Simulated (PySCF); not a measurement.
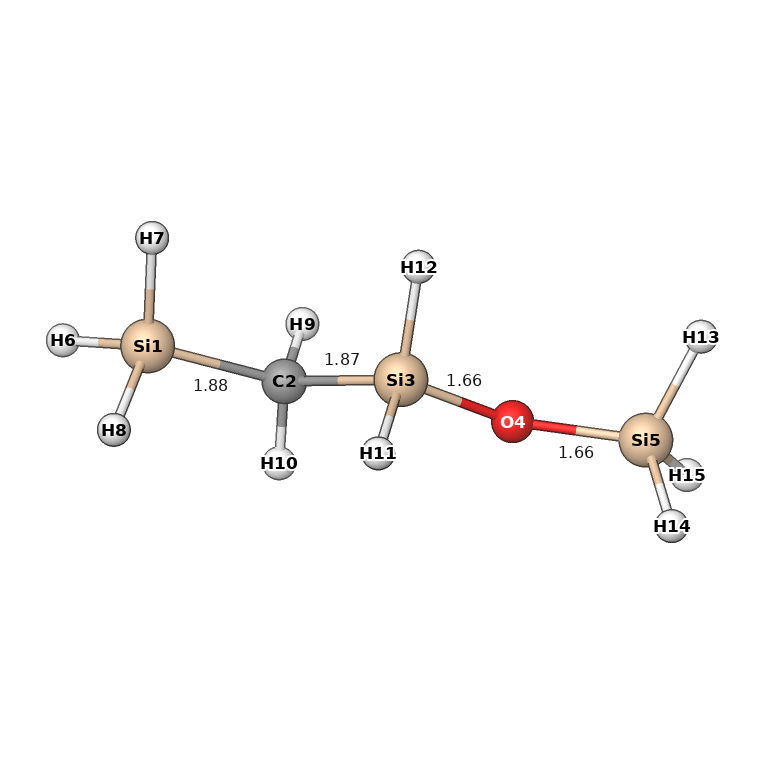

The numbers beside the sticks are distances in Å. Sticks don't show bond order. The computed structure is the end point of a PBE0-D3(BJ)/def2-SVP optimisation. No frequency run is at hand to confirm it as a minimum.

### Assign a bond order to each marked bond.

Si1–C2 single; C2–Si3 single; Si3–O4 single; O4–Si5 single.

### Give the structure as SMILES.

[SiH3]C[SiH2]O[SiH3]

Run time: the PBE0-D3(BJ)/def2-SVP geometry optimisation behind this (15 atoms in its input) took 85 s of wall time on one thread of Arm Neoverse V2, with a peak memory of 0.51 GiB. The host was shared with other jobs, which can slow a run.
